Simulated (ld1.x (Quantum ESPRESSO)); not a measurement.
Input of ld1.x (Quantum ESPRESSO) 7.5:

```
 &input
   title='Fe', zed=26., rel=1, dft='PBESOL', iswitch=3,
   config='[Ar] 3d6 4s2 4p0',
   nld=3, rlderiv=3.90, eminld=-3.0, emaxld=5.0, deld=0.02
 /
 &inputp
   pseudotype=3, lpaw=.true., tm=.true., lloc=-1, rcloc=1.00,
   nlcc=.true.,
   which_augfun='BESSEL', rmatch_augfun=0.75,
   file_pseudopw='Fe.UPF', file_wfcaegen='ae.wfc', file_wfcncgen='nc.wfc', file_beta='beta', file_chi='chi', file_wfcusgen='us.wfc'
 /
6
4S  1  0   2.00   0.00  2.10  2.55  0.0
4S  1  0   0.00   2.80  2.10  2.55  0.0
4P  2  1   0.00   0.00  3.35  3.60  0.0
4P  2  1   0.00   5.20  3.35  3.60  0.0
3D  3  2   6.00   0.00  1.00  1.15  0.0
3D  3  2   0.00   0.15  1.00  1.15  0.0
 &test
   configts(1)='3d6 4s2 4p0'
 /
```

Run as:
```bash
ld1.x < Fe.in > Fe.out
```

Functional and relativity: PBEsol, scalar-relativistic.

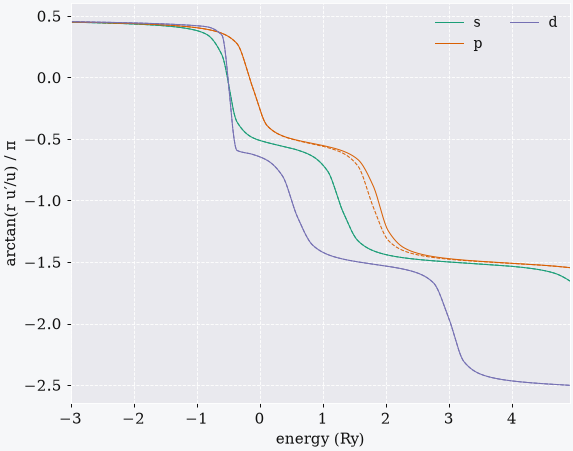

Unwrapped phase arctan(r u′/u) in units of π against energy, all-electron (solid) and pseudo (dashed); the pseudo phase is matched to the all-electron one at the reference energy. Here u = r R(r). A near-vertical step is a level narrower than the spacing of the points behind the curves.

Question: Which channel departs first above its reference energy?

Answer: The p channel: its phase error passes 0.05 rad 1.4 Ry above its reference energy, while s stays within 0.05 rad to the top of the range.

Question: Does the potential have spurious states?

Answer: The plot shows none: the two phases stay within 0.54 rad of each other in all channels drawn. The separate test gives: ghost state below the valence levels: p at -61.2 eV (s not tested). The bound ghosts lie below the range of the plot.

Question: Give the range of good agreement (0.05 rad in phase) for each channel.

Answer: s: over the whole range drawn; p: up to about 1.3 Ry; d: over the whole range drawn.

The potential isn't sound: its overlap operator has a negative eigenvalue, -0.13.

Timing: the calculation behind this took 2.1 s (wall time) on one thread (processor not recorded).
